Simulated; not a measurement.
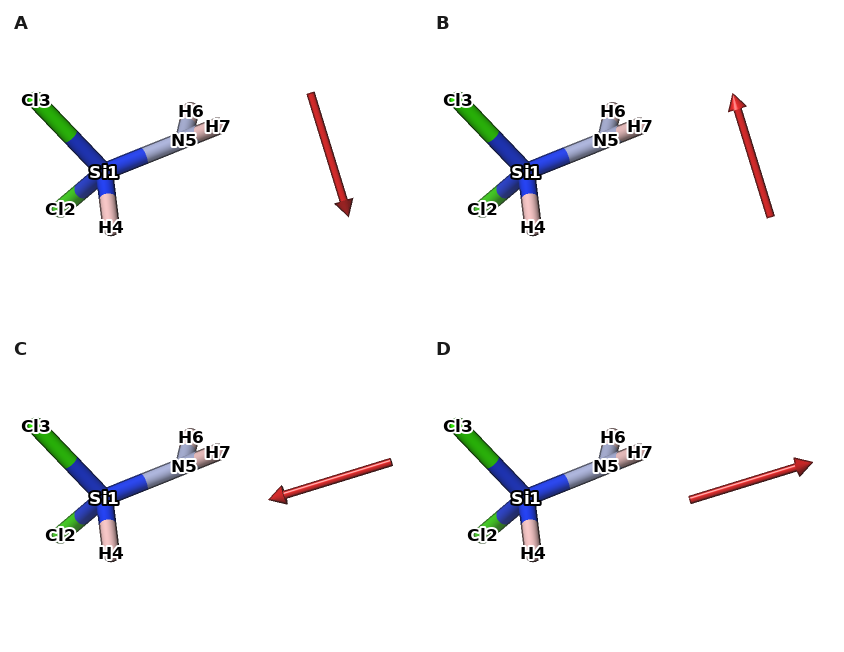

The same molecule four times, each with an arrow. Computed geometry: PBE0-D4/def2-TZVP optimisation. Level of theory: RKS PBE0-D4/def2-TZVP.

> Which arrow points along the dipole moment, from the negative to the positive end?

D. The dipole moment is 2.35 D; it points from the side of Cl2 to the side of H7 (the outermost atoms at the two ends).

Cost: the PBE0-D4/def2-TZVP relaxation behind this (7 atoms in its input) needed 25 s (wall time) on 8 threads of Intel Xeon at 2.5 GHz. The host was shared, and the program was a development build.
